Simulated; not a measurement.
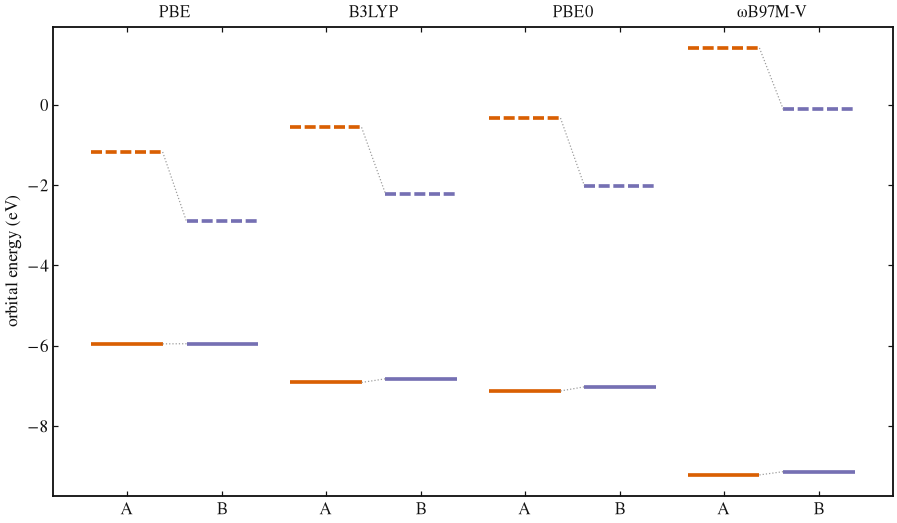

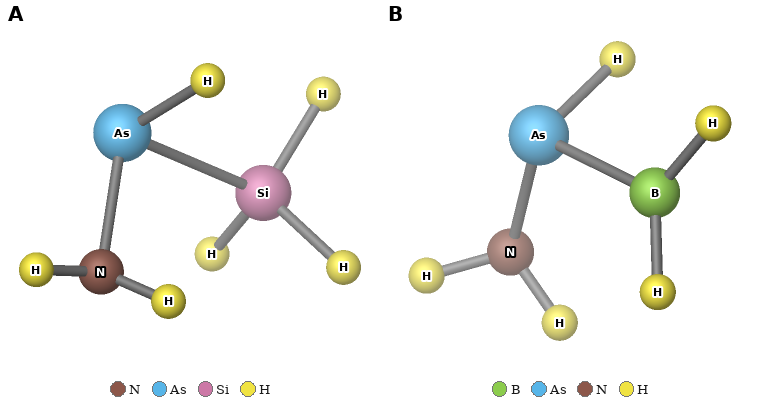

One change: A, SiAsNH₆ (SMILES N[AsH][SiH3]), becomes B, BAsNH₅ (SMILES B[AsH]N). SiH₃ on As is replaced by BH₂. HOMO (solid) and LUMO (dashed) computed in def2-TZVPP at PBE0-D4/def2-TZVP geometries, both minima by their frequencies, gas phase. Empty levels above zero depend strongly on the basis.

> What does the change do to HOMO and LUMO?

PBE: the HOMO hardly moves, the LUMO falls by 1.73 eV, and the separation goes from 4.78 to 3.04 eV. B3LYP: the HOMO rises by 0.09 eV, the LUMO falls by 1.65 eV, and the separation goes from 6.35 to 4.61 eV. PBE0: the HOMO rises by 0.10 eV, the LUMO falls by 1.69 eV, and the separation goes from 6.79 to 5.01 eV. ωB97M-V: the HOMO rises by 0.08 eV, the LUMO falls by 1.53 eV, and the separation goes from 10.63 to 9.02 eV.

> Do the functionals agree on the effect?

They agree on the direction for both levels; the HOMO shift lies between 0.00 and 0.10 eV and the LUMO shift between −1.73 and −1.53 eV, while the separations themselves differ by up to 6.0 eV between functionals.
